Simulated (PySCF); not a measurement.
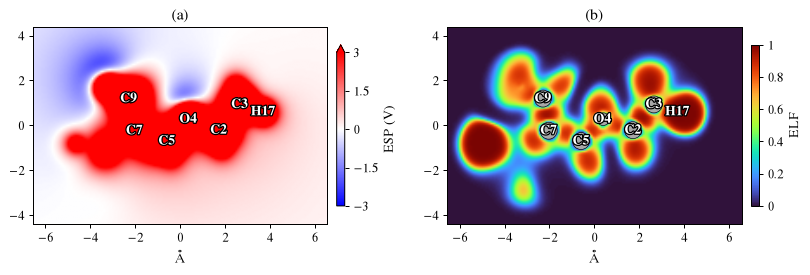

*C₇H₁₄O₂Si. (a) electrostatic potential; (b) electron localisation function on the plane of atoms O4, C5 and C7. Grey discs cover the atomic cores in the ELF map.*

Geometry: GFN2-xTB.

Computed with PySCF 2.14.0, PBE0/pcSseg-1, SCF density, gas phase, non-relativistic.

```json
{"atom": "C", "x (Å)": "-2.4686", "y (Å)": "0.7275", "z (Å)": "0.4116"}
{"atom": "C", "x (Å)": "-1.8793", "y (Å)": "-0.4894", "z (Å)": "-0.3017"}
{"atom": "C", "x (Å)": "-2.6812", "y (Å)": "-0.8483", "z (Å)": "-1.5470"}
{"atom": "O", "x (Å)": "-0.5442", "y (Å)": "-0.2551", "z (Å)": "-0.7373"}
{"atom": "C", "x (Å)": "0.3984", "y (Å)": "-0.2030", "z (Å)": "0.2767"}
{"atom": "C", "x (Å)": "0.9243", "y (Å)": "1.0964", "z (Å)": "0.7692"}
{"atom": "C", "x (Å)": "1.8088", "y (Å)": "0.2104", "z (Å)": "-0.0944"}
{"atom": "Si", "x (Å)": "3.3258", "y (Å)": "-0.7160", "z (Å)": "0.5625"}
{"atom": "C", "x (Å)": "2.0523", "y (Å)": "0.6323", "z (Å)": "-1.4692"}
{"atom": "O", "x (Å)": "3.0837", "y (Å)": "0.3602", "z (Å)": "-2.0355"}
{"atom": "H", "x (Å)": "-2.4577", "y (Å)": "1.5870", "z (Å)": "-0.2546"}
{"atom": "H", "x (Å)": "-3.4947", "y (Å)": "0.5220", "z (Å)": "0.7040"}
{"atom": "H", "x (Å)": "-1.8929", "y (Å)": "0.9672", "z (Å)": "1.3026"}
{"atom": "H", "x (Å)": "-1.8756", "y (Å)": "-1.3463", "z (Å)": "0.3943"}
{"atom": "H", "x (Å)": "-2.2248", "y (Å)": "-1.6975", "z (Å)": "-2.0480"}
{"atom": "H", "x (Å)": "-2.6872", "y (Å)": "-0.0059", "z (Å)": "-2.2333"}
{"atom": "H", "x (Å)": "-3.7029", "y (Å)": "-1.0989", "z (Å)": "-1.2764"}
{"atom": "H", "x (Å)": "0.3120", "y (Å)": "-1.0212", "z (Å)": "0.9936"}
{"atom": "H", "x (Å)": "0.5432", "y (Å)": "1.9974", "z (Å)": "0.3098"}
{"atom": "H", "x (Å)": "1.1889", "y (Å)": "1.1977", "z (Å)": "1.8106"}
{"atom": "H", "x (Å)": "3.5314", "y (Å)": "-1.9275", "z (Å)": "-0.2210"}
{"atom": "H", "x (Å)": "3.0047", "y (Å)": "-1.0729", "z (Å)": "1.9525"}
{"atom": "H", "x (Å)": "4.4676", "y (Å)": "0.1905", "z (Å)": "0.5397"}
{"atom": "H", "x (Å)": "1.2563", "y (Å)": "1.2133", "z (Å)": "-1.9675"}
```

Q: What do the fields say about this system?

A: Atoms in the plane: C, O and H. C–C (1.46 Å): the ELF peaks at about 0.95 between the atoms (a covalent bond). C–H (1.09 Å): the ELF climbs to about 1 towards the hydrogen, as it does in any bond to H (an ordinary covalent bond to hydrogen). C–O (1.39 Å): the ELF peaks at about 0.90 between the atoms (a shared but strongly polarised pair). C–C (1.52 Å): the ELF peaks at about 0.85 between the atoms, as expected for a shared electron pair. The ELF also peaks beside O4 and O10, away from the bonds: lone-pair regions. Outside the dense part of the molecule the potential is most negative (−2.0 V) near O10, which lies off the plane.

Time and hardware: the PBE0/pcSseg-1 NMR shielding run behind this (24 atoms in its input) took 66 s of wall time on one thread of Arm Neoverse V2, with a peak memory of 1.2 GiB. The host was shared, so the time is rough.
